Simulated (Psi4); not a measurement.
## Run report: CH4OSi, geometry relaxation (part 1 of 3)

System: CH4OSi, SMILES CO[SiH].
Method: PBE0/def2-TZVPD, RKS (Psi4 1.11).

The geometry comes from this level: PBE0-D4/def2-TZVP.

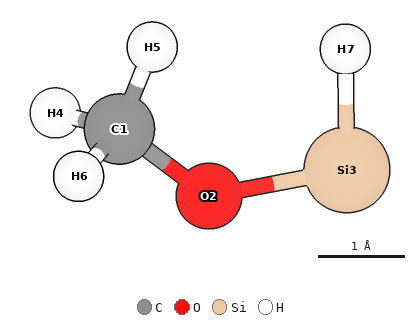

Fig. 1: The input geometry (ball-and-stick view, seen at a tilt; atoms are numbered from 1 in the order of the input).

**The input (ch4osi.py)**
```python
import psi4

psi4.set_memory('1600 MB')
psi4.set_num_threads(1)
psi4.core.set_output_file('ch4osi.out', False)

with open('ch4osi.xyz') as f:
    atoms = ''.join(f.readlines()[2:])
molecule = psi4.geometry('0 1\n' + atoms + 'symmetry c1')

e_tot = psi4.optimize("pbe0/def2-TZVPD")
print(f'total energy {e_tot:.8f} hartree = {e_tot * 27.211386:.5f} eV')
print(molecule.to_string(dtype='xyz', units='Angstrom'))
```

**File ch4osi.xyz**
```
7
CH4OSi
C     -0.512400     0.485500    -0.338500
O     -0.443200    -0.446500     0.717600
Si     0.796900    -1.387300     1.229900
H     -1.296400     0.180800    -1.035500
H      0.443800     0.547500    -0.868700
H     -0.769300     1.467500     0.065400
H      1.841700    -0.915600     0.184100
```

Hardware: 1 thread of Intel Xeon (Granite Rapids), 64 GiB of memory available, shared host.

Launch command:
```bash
python ch4osi.py
```

**The program's output**
```
gradient() will perform analytic gradient computation.

   => Loading Basis Set <=

    Name: DEF2-TZVPD
    Role: ORBITAL
    Keyword: BASIS

         ---------------------------------------------------------
                                   SCF
                              RKS Reference
                        1 Threads,   1525 MiB Core
         ---------------------------------------------------------

  ==> Geometry <==

    Molecular point group: c1
    Full point group: C1

    Geometry (in Angstrom), charge = 0, multiplicity = 1:

       Center              X                  Y                   Z               Mass
    ------------   -----------------  -----------------  -----------------  -----------------
         C           -0.667035013097     1.132764478532    -1.007750371504    12.000000000000
         O           -0.597835013097     0.200764478532     0.048349628496    15.994914619570
         SI           0.642264986903    -0.740035521468     0.560649628496    27.976926534650
         H           -1.451035013097     0.828064478532    -1.704750371504     1.007825032230
         H            0.289164986903     1.194764478532    -1.537950371504     1.007825032230
         H           -0.923935013097     2.114764478532    -0.603850371504     1.007825032230
         H            1.687064986903    -0.268335521468    -0.485150371504     1.007825032230

  Running in c1 symmetry.

  Rotational constants: A =      1.64706  B =      0.19858  C =      0.18332 [cm^-1]
  Rotational constants: A =  49377.58223  B =   5953.28819  C =   5495.89661 [MHz]
  Nuclear repulsion =  101.069904478392957

  Charge       = 0
  Multiplicity = 1
  Electrons    = 32
  Nalpha       = 16
  Nbeta        = 16

  ==> Algorithm <==

  SCF Algorithm Type is DF.
  DIIS enabled.
  MOM disabled.
  Fractional occupation disabled.
  Guess Type is SAD.
  Energy threshold   = 1.00e-08
  Density threshold  = 1.00e-08
  Integral threshold = 1.00e-12

  ==> Primary Basis <==

  Basis Set: DEF2-TZVPD
    Blend: DEF2-TZVPD
    Number of shells: 62
    Number of basis functions: 156
    Number of Cartesian functions: 174
    Spherical Harmonics?: true
    Max angular momentum: 3

  ==> DFT Potential <==

   => LibXC <=

    Version 7.1.2

   => Composite Functional: PBE0 <=

    PBE0 Hyb-GGA Exchange-Correlation Functional

    Deriv               =              1
    GGA                 =           TRUE
    Meta                =          FALSE

    Exchange Hybrid     =           TRUE
    MP2 Hybrid          =          FALSE

   => Exchange Functionals <=

    0.7500   Perdew, Burke & Ernzerhof

   => Exact (HF) Exchange <=

    0.2500               HF

   => Correlation Functionals <=

    1.0000   Perdew, Burke & Ernzerhof

   => LibXC Density Thresholds  <==

    XC_HYB_GGA_XC_PBEH:  1.00E-15

   => Molecular Quadrature <=

    Radial Scheme          =       TREUTLER
    Pruning Scheme         =           NONE
    Nuclear Scheme         =       TREUTLER

    Blocking Scheme        =         OCTREE
    BS radius alpha        =              1
    Pruning alpha          =              1
    Radial Points          =             75
    Spherical Points       =            302
    Total Points           =         152553
    Total Blocks           =           1185
    Max Points             =            256
    Max Functions          =            155
    Weights Tolerance      =       1.00E-15

   => Loading Basis Set <=

    Name: (DEF2-TZVPD AUX)
    Role: JKFIT
    Keyword: DF_BASIS_SCF

  ==> Integral Setup <==

  DFHelper Memory: AOs need 0.070 GiB; user supplied 0.511 GiB.
  SCF_SUBTYPE=INCORE selected. In-core MEM_DF algorithm will be used.
  Using in-core AOs.

  ==> MemDFJK: Density-Fitted J/K Matrices <==

    J tasked:                   Yes
    K tasked:                   Yes
    wK tasked:                   No
    Memory [MiB]:               523
    Algorithm:                 Core
    Schwarz Cutoff:           1E-12
    Mask sparsity (%):       0.3205
    Fitting Condition:        1E-10

   => Auxiliary Basis Set <=

  Basis Set: (DEF2-TZVPD AUX)
    Blend: DEF2-UNIVERSAL-JKFIT
    Number of shells: 112
    Number of basis functions: 352
    Number of Cartesian functions: 417
    Spherical Harmonics?: true
    Max angular momentum: 4

  Cached 100.0% of DFT collocation blocks in 0.606 [GiB].

  Minimum eigenvalue in the overlap matrix is 3.2146085860E-05.
  Reciprocal condition number of the overlap matrix is 3.0804917832E-06.
    Using symmetric orthogonalization.

  ==> Pre-Iterations <==

  SCF Guess: Superposition of Atomic Densities via on-the-fly atomic UHF (no occupation information).

   -------------------------
    Irrep   Nso     Nmo
   -------------------------
     A        156     156
   -------------------------
    Total     156     156
   -------------------------

  ==> Iterations <==

                           Total Energy        Delta E     RMS |[F,P]|

   @DF-RKS iter SAD:  -404.38687414984724   -4.04387e+02   0.00000e+00
   @DF-RKS iter   1:  -404.78071462144652   -3.93840e-01   4.67823e-03 DIIS/ADIIS
   @DF-RKS iter   2:  -404.15469162375962    6.26023e-01   8.77398e-03 DIIS/ADIIS
   @DF-RKS iter   3:  -404.98042696736752   -8.25735e-01   1.55633e-03 DIIS/ADIIS
   @DF-RKS iter   4:  -405.00114160309363   -2.07146e-02   4.30820e-04 DIIS/ADIIS
   @DF-RKS iter   5:  -405.00287462497198   -1.73302e-03   1.31989e-04 DIIS/ADIIS
   @DF-RKS iter   6:  -405.00305371921229   -1.79094e-04   1.99147e-05 DIIS
   @DF-RKS iter   7:  -405.00305827352986   -4.55432e-06   2.36133e-06 DIIS
   @DF-RKS iter   8:  -405.00305836379209   -9.02622e-08   5.23000e-07 DIIS
   @DF-RKS iter   9:  -405.00305836735151   -3.55942e-09   1.41676e-07 DIIS
   @DF-RKS iter  10:  -405.00305836755808   -2.06569e-10   3.63600e-08 DIIS
   @DF-RKS iter  11:  -405.00305836757207   -1.39835e-11   8.13548e-09 DIIS
  Energy and wave function converged.

  ==> Post-Iterations <==

   Electrons on quadrature grid:
      Ntotal   =   31.9999852202 ; deviation = -1.478e-05

    Orbital Energies [Eh]
    ---------------------

    Doubly Occupied:

       1A    -66.267317     2A    -19.231845     3A    -10.275614
       4A     -5.342624     5A     -3.679796     6A     -3.675576
       7A     -3.670977     8A     -1.059424     9A     -0.722128
      10A     -0.550619    11A     -0.481464    12A     -0.478742
      13A     -0.418000    14A     -0.337130    15A     -0.335328
      16A     -0.240892

    Virtual:

      17A     -0.073793    18A      0.005253    19A      0.020048
      20A      0.038973    21A      0.060058    22A      0.070333
      23A      0.071025    24A      0.085537    25A      0.099161
      26A      0.117460    27A      0.119167    28A      0.121795
      29A      0.134175    30A      0.142833    31A      0.160499
      32A      0.170038    33A      0.192821    34A      0.208143
      35A      0.218508    36A      0.227369    37A      0.244270
      38A      0.244739    39A      0.262073    40A      0.275407
      41A      0.276370    42A      0.285414    43A      0.294573
      44A      0.294806    45A      0.307565    46A      0.320353
      47A      0.325749    48A      0.347097    49A      0.354524
      50A      0.362089    51A      0.369672    52A      0.383458
      53A      0.385968    54A      0.420694    55A      0.436038
      56A      0.448754    57A      0.456651    58A      0.466448
      59A      0.483229    60A      0.514181    61A      0.541000
      62A      0.560610    63A      0.587601    64A      0.589845
      65A      0.610327    66A      0.660156    67A      0.669346
      68A      0.676891    69A      0.693786    70A      0.714792
      71A      0.719677    72A      0.762734    73A      0.831820
      74A      0.896702    75A      0.915012    76A      0.933367
      77A      1.008790    78A      1.028596    79A      1.036945
      80A      1.055329    81A      1.073223    82A      1.085271
      83A      1.091412    84A      1.122962    85A      1.153968
      86A      1.170228    87A      1.185658    88A      1.209501
      89A      1.217349    90A      1.255720    91A      1.256024
      92A      1.306372    93A      1.425913    94A      1.451018
      95A      1.539177    96A      1.589919    97A      1.606481
      98A      1.706528    99A      1.719717   100A      1.744712
     101A      1.776705   102A      1.819014   103A      1.847204
     104A      1.899725   105A      1.973529   106A      1.984514
     107A      2.010006   108A      2.122517   109A      2.147972
     110A      2.191014   111A      2.266433   112A      2.318734
     113A      2.459265   114A      2.465038   115A      2.504772
     116A      2.568302   117A      2.584812   118A      2.618115
     119A      2.646376   120A      2.739453   121A      2.845231
     122A      2.926600   123A      2.988369   124A      3.114871
     125A      3.230923   126A      3.288933   127A      3.338988
     128A      3.347194   129A      3.411853   130A      3.511080
     131A      3.588601   132A      3.611126   133A      3.658341
     134A      3.718091   135A      4.326198   136A      4.332524
     137A      4.476533   138A      4.647206   139A      5.196701
     140A      5.224151   141A      5.378233   142A      5.389473
     143A      5.788960   144A      5.822065   145A      6.094555
     146A      6.212652   147A      6.374767   148A      6.544742
     149A      6.616192   150A      6.685740   151A      6.813754
     152A      7.051253   153A      7.274207   154A     11.019908
     155A     22.536910   156A     44.126761

    Final Occupation by Irrep:
              A
    DOCC [    16 ]
    NA   [    16 ]
    NB   [    16 ]

  @DF-RKS Final Energy:  -405.00305836757207

   => Energetics <=

    Nuclear Repulsion Energy =            101.0699044783929565
    One-Electron Energy =                -759.1689503050993153
    Two-Electron Energy =                 280.4595689277934412
    DFT Exchange-Correlation Energy =     -27.3635814686591168
    Empirical Dispersion Energy =           0.0000000000000000
    VV10 Nonlocal Energy =                  0.0000000000000000
    Total Energy =                       -405.0030583675720663

Computation Completed

Properties will be evaluated at   0.000000,   0.000000,   0.000000 [a0]

Properties computed using the SCF density matrix

 Multipole Moments:

 ------------------------------------------------------------------------------------
     Multipole            Electronic (a.u.)      Nuclear  (a.u.)        Total (a.u.)
 ------------------------------------------------------------------------------------

 L = 1.  Multiply by 2.5417464519 to convert [e a0] to [Debye]
 Dipole X            :          0.3439053           -0.3626770           -0.0187717
 Dipole Y            :         -3.1816284            3.6121422            0.4305137
 Dipole Z            :          3.5543737           -4.0483827           -0.4940091
 Magnitude           :                                                    0.6555451

 ------------------------------------------------------------------------------------

	total time  =          8 seconds =       0.13 minutes

         ------------------------------------------------------------
                                   SCF GRAD
         ------------------------------------------------------------

  ==> Geometry <==

    Molecular point group: c1
    Full point group: C1

    Geometry (in Angstrom), charge = 0, multiplicity = 1:

       Center              X                  Y                   Z               Mass
    ------------   -----------------  -----------------  -----------------  -----------------
         C           -0.667035013097     1.132764478532    -1.007750371504    12.000000000000
         O           -0.597835013097     0.200764478532     0.048349628496    15.994914619570
         SI           0.642264986903    -0.740035521468     0.560649628496    27.976926534650
         H           -1.451035013097     0.828064478532    -1.704750371504     1.007825032230
         H            0.289164986903     1.194764478532    -1.537950371504     1.007825032230
         H           -0.923935013097     2.114764478532    -0.603850371504     1.007825032230
         H            1.687064986903    -0.268335521468    -0.485150371504     1.007825032230

  Nuclear repulsion =  101.069904478392957

  ==> Basis Set <==

  Basis Set: DEF2-TZVPD
    Blend: DEF2-TZVPD
    Number of shells: 62
    Number of basis functions: 156
    Number of Cartesian functions: 174
    Spherical Harmonics?: true
    Max angular momentum: 3

  ==> DFJKGrad: Density-Fitted SCF Gradients <==

    Gradient:                    1
    J tasked:                  Yes
    K tasked:                  Yes
    wK tasked:                  No
    Integrals threads:           1
    Memory [MiB]:             1144
    Schwarz Cutoff:          1E-12
    Fitting Condition:       1E-10

   => Auxiliary Basis Set <=

  Basis Set: (DEF2-TZVPD AUX)
    Blend: DEF2-UNIVERSAL-JKFIT
    Number of shells: 112
    Number of basis functions: 352
    Number of Cartesian functions: 417
    Spherical Harmonics?: true
    Max angular momentum: 4

  ==> DFT Potential <==

   => LibXC <=

    Version 7.1.2

   => Composite Functional: PBE0 <=

    PBE0 Hyb-GGA Exchange-Correlation Functional

    Deriv               =              1
    GGA                 =           TRUE
    Meta                =          FALSE

    Exchange Hybrid     =           TRUE
    MP2 Hybrid          =          FALSE

   => Exchange Functionals <=

    0.7500   Perdew, Burke & Ernzerhof

   => Exact (HF) Exchange <=
```

Run time: the Psi4 run behind this (7 atoms in its input) took 18 s on one thread of Intel Xeon 6975P-C (Granite Rapids). The machine was shared with other jobs, which can slow a run.
